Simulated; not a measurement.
# doublet [C6H12]+: levels of theory compared

Aim: a comparison of 6 runs (UHF/STO-3G, UHF/6-31G*, U-wB97M-V/6-31G*, U-wB97X/6-31G*, UB3LYP/6-31G*, UCCSD(T)/6-31G*) of doublet [C6H12]+. 

The results are computed with an electronic-structure code.

23 further runs of the same task are left out: 23 set aside as unsound or not needed. Runs told in other sessions of the task aren't counted.

**1. The structure to begin with**

[C6H12]+ has 18 atoms, charge +1, and is taken as a doublet. As SMILES of the parent species, `C=CCC(C)C`. The shape is that of a PBE0-D4/def2-TZVP optimisation. This is one conformer, not always the lowest. That shape belongs to the parent species and isn't relaxed for this state.

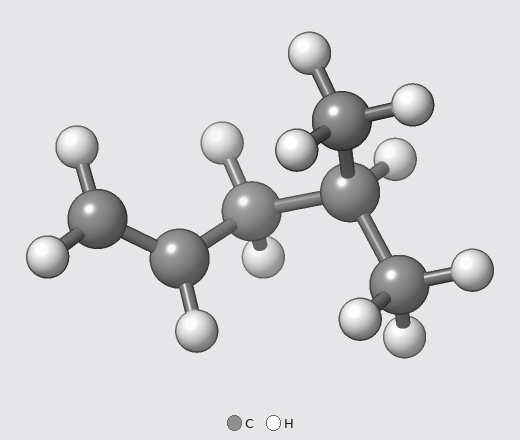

Viewed from a chosen angle; carbon grey, hydrogen white.

**2. The energy at UHF/STO-3G (run 1)**

The input, molecule.yaml:

```yaml
crystal:
  periodic: [false, false, false]
  atoms:
    - {symbol: C, position_ang: [-0.598400, 0.083620, 2.505530]}
    - {symbol: C, position_ang: [0.304460, -0.007190, 1.538850]}
    - {symbol: C, position_ang: [0.262040, -0.993910, 0.419860]}
    - {symbol: C, position_ang: [0.104050, -0.372110, -0.976910]}
    - {symbol: C, position_ang: [1.264560, 0.546320, -1.333350]}
    - {symbol: C, position_ang: [-1.228550, 0.346760, -1.120500]}
    - {symbol: H, position_ang: [-1.455280, -0.582660, 2.542650]}
    - {symbol: H, position_ang: [-0.514230, 0.820320, 3.296260]}
    - {symbol: H, position_ang: [1.147120, 0.681370, 1.548820]}
    - {symbol: H, position_ang: [1.189020, -1.581000, 0.429080]}
    - {symbol: H, position_ang: [-0.559950, -1.696410, 0.592100]}
    - {symbol: H, position_ang: [0.114000, -1.209600, -1.685410]}
    - {symbol: H, position_ang: [1.275490, 1.437960, -0.700570]}
    - {symbol: H, position_ang: [2.226990, 0.040120, -1.217930]}
    - {symbol: H, position_ang: [1.186800, 0.884930, -2.369440]}
    - {symbol: H, position_ang: [-1.295770, 1.188000, -0.425420]}
    - {symbol: H, position_ang: [-2.066780, -0.322850, -0.909900]}
    - {symbol: H, position_ang: [-1.355550, 0.736340, -2.133740]}
basis:
  gaussian:
    orbitals: STO-3G
total_charge: 1
magnetization:
  spin_polarized: true
  initial_magnetization: 1
hamiltonian:
  xc: hf
accuracy: high
output: {orbitals: {seedname: orbitals}}
```

Started as:

```
$ dft run molecule.yaml --threads 1 --pin off --max-ram 3480MiB --events-out events.jsonl --progress --plain --runs-dir runs
```

What it wrote:

```text
Warning: RAYON_NUM_THREADS=1 ignored (pool sized by the plan → 1); use --threads N
Functional definition: HF
  name "HF"
  exchange = exact_x
  correlation = 0
973 factors; integrals over basis functions are off by at most 1.9e-9 eV
mean field evaluation 1: about -6287.5902 eV, gradient 1.4e1 eV
mean field evaluation 2: about -6287.9478 eV, gradient 1.4e1 eV
mean field evaluation 4: about -6289.5013 eV, gradient 1.4e0 eV
mean field evaluation 8: about -6289.5424 eV, gradient 6.4e-4 eV
mean field -6289.54113447 eV, -231.1363734878 hartree, gradient 1.6e-8 eV, S^2 0.754552; 0 other end points of the search recorded, 0 dependent functions left out
reference -6289.54113447 eV, -231.1363734878 hartree; 24, 23 occupied and 18, 19 virtual orbitals, 973 factors
Total energy: -6289.54113447 eV, -231.1363734878 hartree
```

Wall time 0.93 s (1 thread of Arm Neoverse V2, shared host); peak memory 0.12 GiB.

**3. A single-point energy at UHF/6-31G(d) (spherical functions) (run 2)**

The input, in.yaml:

```yaml
crystal:
  periodic: [false, false, false]
  atoms:
    - {symbol: C, position_ang: [-0.598400, 0.083620, 2.505530]}
    - {symbol: C, position_ang: [0.304460, -0.007190, 1.538850]}
    - {symbol: C, position_ang: [0.262040, -0.993910, 0.419860]}
    - {symbol: C, position_ang: [0.104050, -0.372110, -0.976910]}
    - {symbol: C, position_ang: [1.264560, 0.546320, -1.333350]}
    - {symbol: C, position_ang: [-1.228550, 0.346760, -1.120500]}
    - {symbol: H, position_ang: [-1.455280, -0.582660, 2.542650]}
    - {symbol: H, position_ang: [-0.514230, 0.820320, 3.296260]}
    - {symbol: H, position_ang: [1.147120, 0.681370, 1.548820]}
    - {symbol: H, position_ang: [1.189020, -1.581000, 0.429080]}
    - {symbol: H, position_ang: [-0.559950, -1.696410, 0.592100]}
    - {symbol: H, position_ang: [0.114000, -1.209600, -1.685410]}
    - {symbol: H, position_ang: [1.275490, 1.437960, -0.700570]}
    - {symbol: H, position_ang: [2.226990, 0.040120, -1.217930]}
    - {symbol: H, position_ang: [1.186800, 0.884930, -2.369440]}
    - {symbol: H, position_ang: [-1.295770, 1.188000, -0.425420]}
    - {symbol: H, position_ang: [-2.066780, -0.322850, -0.909900]}
    - {symbol: H, position_ang: [-1.355550, 0.736340, -2.133740]}
basis:
  gaussian: {orbitals: 6-31G_st_-spherical.json}
total_charge: 1
magnetization: {spin_polarized: true, initial_magnetization: 1}
hamiltonian: {xc: hf}
accuracy: high
output: {orbitals: {seedname: orbitals}}
```

The basis set 6-31G* is read from a file made from the Basis Set Exchange's data (not shown).

Started as:

```
$ dft run in.yaml --threads 1 --pin off --max-ram 3480MiB --events-out events.jsonl --progress --plain --runs-dir runs
```

What it wrote:

```text
Warning: RAYON_NUM_THREADS=1 ignored (pool sized by the plan → 1); use --threads N
[... 4 set-up lines as earlier in the session ...]
2832 factors; integrals over basis functions are off by at most 3.2e-9 eV
mean field evaluation 1: about -6359.0860 eV, gradient 2.9e1 eV
mean field evaluation 2: about -6359.0831 eV, gradient 2.9e1 eV
mean field evaluation 4: about -6363.8555 eV, gradient 3.5e0 eV
mean field evaluation 8: about -6364.0062 eV, gradient 9.2e-2 eV
mean field -6364.00595479 eV, -233.8729051604 hartree, gradient 3.1e-8 eV, S^2 0.754892; 0 other end points of the search recorded, 0 dependent functions left out
reference -6364.00595479 eV, -233.8729051604 hartree; 24, 23 occupied and 84, 85 virtual orbitals, 2832 factors
Total energy: -6364.00595479 eV, -233.8729051604 hartree
```

Wall time 8.1 s (1 thread of Arm Neoverse V2, shared host); peak memory 0.5 GiB.

Run 3 isn't shown in full; the table further down has it.

**4. The energy at U-wB97X/6-31G(d) (spherical functions) (run 4)**

The input, input.yaml:

```yaml
crystal:
  periodic: [false, false, false]
  atoms:
    - {symbol: C, position_ang: [-0.598400, 0.083620, 2.505530]}
    - {symbol: C, position_ang: [0.304460, -0.007190, 1.538850]}
    - {symbol: C, position_ang: [0.262040, -0.993910, 0.419860]}
    - {symbol: C, position_ang: [0.104050, -0.372110, -0.976910]}
    - {symbol: C, position_ang: [1.264560, 0.546320, -1.333350]}
    - {symbol: C, position_ang: [-1.228550, 0.346760, -1.120500]}
    - {symbol: H, position_ang: [-1.455280, -0.582660, 2.542650]}
    - {symbol: H, position_ang: [-0.514230, 0.820320, 3.296260]}
    - {symbol: H, position_ang: [1.147120, 0.681370, 1.548820]}
    - {symbol: H, position_ang: [1.189020, -1.581000, 0.429080]}
    - {symbol: H, position_ang: [-0.559950, -1.696410, 0.592100]}
    - {symbol: H, position_ang: [0.114000, -1.209600, -1.685410]}
    - {symbol: H, position_ang: [1.275490, 1.437960, -0.700570]}
    - {symbol: H, position_ang: [2.226990, 0.040120, -1.217930]}
    - {symbol: H, position_ang: [1.186800, 0.884930, -2.369440]}
    - {symbol: H, position_ang: [-1.295770, 1.188000, -0.425420]}
    - {symbol: H, position_ang: [-2.066780, -0.322850, -0.909900]}
    - {symbol: H, position_ang: [-1.355550, 0.736340, -2.133740]}
basis:
  gaussian:
    orbitals: 6-31G_st_-spherical.json
total_charge: 1
magnetization:
  spin_polarized: true
  initial_magnetization: 1
hamiltonian:
  xc: {name: wB97X}
accuracy: high
output: {orbitals: {seedname: orbitals}}
```

The basis set 6-31G* is read from a file made from the Basis Set Exchange's data (not shown).

Started as:

```
$ dft run input.yaml --threads 1 --pin off --max-ram 3480MiB --events-out events.jsonl --progress --plain --runs-dir runs
```

What it wrote (excerpt; [...] marks lines left out):

```text
Warning: RAYON_NUM_THREADS=1 ignored (pool sized by the plan → 1); use --threads N
Functional definition: wB97X
  name "wB97X"
[...]
      + exact_x_lr(omega)
[...]
      + integral(e_c_pw_opposite_spin*poly(b97_u_opposite, 1, cos1, cos2, cos3, cos4))
2832 factors; integrals over basis functions are off by at most 3.2e-9 eV
470 factors; integrals over basis functions are off by at most 1.6e-9 eV
[...]
mean field -6406.45450973 eV, -235.4328607817 hartree, gradient 8.3e-8 eV, S^2 0.753852; 0 other end points of the search recorded, 0 dependent functions left out
reference -6406.45450713 eV, -235.4328606861 hartree; 24, 23 occupied and 84, 85 virtual orbitals, 2832 factors
Total energy: -6406.45450713 eV, -235.4328606861 hartree
```

Wall time 1.9 min (1 thread of Arm Neoverse V2, shared host); peak memory 1.3 GiB.

Run 5 isn't shown in full; the table further down has it.

**5. The energy at UCCSD(T)/6-31G(d) (spherical functions) (run 6)**

The input, run.yaml:

```yaml
crystal:
  periodic: [false, false, false]
  atoms:
    - {symbol: C, position_ang: [-0.598400, 0.083620, 2.505530]}
    - {symbol: C, position_ang: [0.304460, -0.007190, 1.538850]}
    - {symbol: C, position_ang: [0.262040, -0.993910, 0.419860]}
    - {symbol: C, position_ang: [0.104050, -0.372110, -0.976910]}
    - {symbol: C, position_ang: [1.264560, 0.546320, -1.333350]}
    - {symbol: C, position_ang: [-1.228550, 0.346760, -1.120500]}
    - {symbol: H, position_ang: [-1.455280, -0.582660, 2.542650]}
    - {symbol: H, position_ang: [-0.514230, 0.820320, 3.296260]}
    - {symbol: H, position_ang: [1.147120, 0.681370, 1.548820]}
    - {symbol: H, position_ang: [1.189020, -1.581000, 0.429080]}
    - {symbol: H, position_ang: [-0.559950, -1.696410, 0.592100]}
    - {symbol: H, position_ang: [0.114000, -1.209600, -1.685410]}
    - {symbol: H, position_ang: [1.275490, 1.437960, -0.700570]}
    - {symbol: H, position_ang: [2.226990, 0.040120, -1.217930]}
    - {symbol: H, position_ang: [1.186800, 0.884930, -2.369440]}
    - {symbol: H, position_ang: [-1.295770, 1.188000, -0.425420]}
    - {symbol: H, position_ang: [-2.066780, -0.322850, -0.909900]}
    - {symbol: H, position_ang: [-1.355550, 0.736340, -2.133740]}
basis:
  gaussian: {orbitals: 6-31G_st_-spherical.json}
total_charge: 1
magnetization: {spin_polarized: true, initial_magnetization: 1}
correlation: {method: ccsd_t, frozen_orbitals: {C: 1, H: 0}}
accuracy: high
scf: {omitted_lower_state_checks: [cluster_reference, increment]}
```

The basis set 6-31G* is read from a file made from the Basis Set Exchange's data (not shown).

Started as:

```
$ dft run run.yaml --threads 1 --pin off --max-ram 3480MiB --events-out events.jsonl --progress --plain --runs-dir runs
```

What it wrote:

```text
Warning: RAYON_NUM_THREADS=1 ignored (pool sized by the plan → 1); use --threads N
[... 11 lines left out ...]
6 core orbitals not correlated: weight in the atoms' cores, before any rotation towards them, 1.000 or more for the frozen orbitals, at most 0.000 for the correlated occupied ones
[... 38 lines left out ...]
Total energy: -6386.62054925 eV, -234.7039761781 hartree
Checks for a lower state left out: cluster_reference, increment
```

Wall time 6.6 min (1 thread of Arm Neoverse V2, shared host); peak memory 2.5 GiB.

**6. The series**

```csv
run,level,Cartesian functions,frozen core orbitals,energy (Eh),HOMO energy (eV),LUMO energy (eV),⟨S²⟩,wall time
1,UHF/STO-3G,no,–,-231.136373,-16.21,-5.82,0.755,0.93 s
2,UHF/6-31G* (spherical functions),no,–,-233.872905,-16.98,-6.72,0.755,8.1 s
3,U-wB97M-V/6-31G* (spherical functions),no,–,-235.349743,-15.89,-9.37,0.754,4.7 min
4,U-wB97X/6-31G* (spherical functions),no,–,-235.432861,-16.04,-9.31,0.754,1.9 min
5,UB3LYP/6-31G* (Cartesian functions),yes,–,-235.507592,-13.52,-11.58,0.753,38 s
6,UCCSD(T)/6-31G* (spherical functions),no,6,-234.703976,–,–,0.755,6.6 min
```

**7. Outcome**

| quantity | value |
| --- | --- |
| run 6: total energy | -234.70398 Eh |
| run 6: correlation energy (6 core orbitals frozen) | -831.1 mEh |
| run 6: (T) correction | -24.00 mEh |
| run 6: ⟨S²⟩ of the reference determinant | 0.755 |
| run 6: T1 diagnostic | 0.022 |

In words: Totals of different functionals can't be ranked against each other. In run 1 the basis is minimal, so the values are rough. All runs together took 14 min, the longest 6.6 min.
